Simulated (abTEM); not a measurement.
# Rocking curve of the 100 reflection of SiC

SiC, hexagonal, space group P6₃mc (No. 186), a = 3.100 Å and c = 10.151 Å. A beam of 200 keV electrons is tilted in steps through the Bragg condition of 100 (1.0 on the axis, a tilt of 4.67 mrad), in a multislice simulation (abTEM) with the atoms at rest. It is also turned 46 mrad off the zone axis [001], so that at the Bragg condition 90 % or more of the intensity stays in the row of reflections through the direct beam and 100.

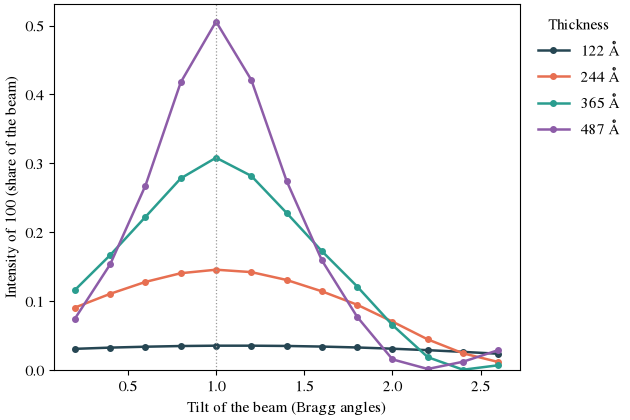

Behind 122 Å the curve is a single broad hump of 3.5 %. Behind 487 Å the highest value shown is 51 %, at the Bragg condition. The potential includes the change by bonding. With free atoms alone the curve for 487 Å would differ by up to 12 % of its highest value; such differences let electron diffraction measure bonding.

Measured cost: 13 s on 1 thread of Arm Neoverse V2, shared host (abTEM, rocking curves, SiC).
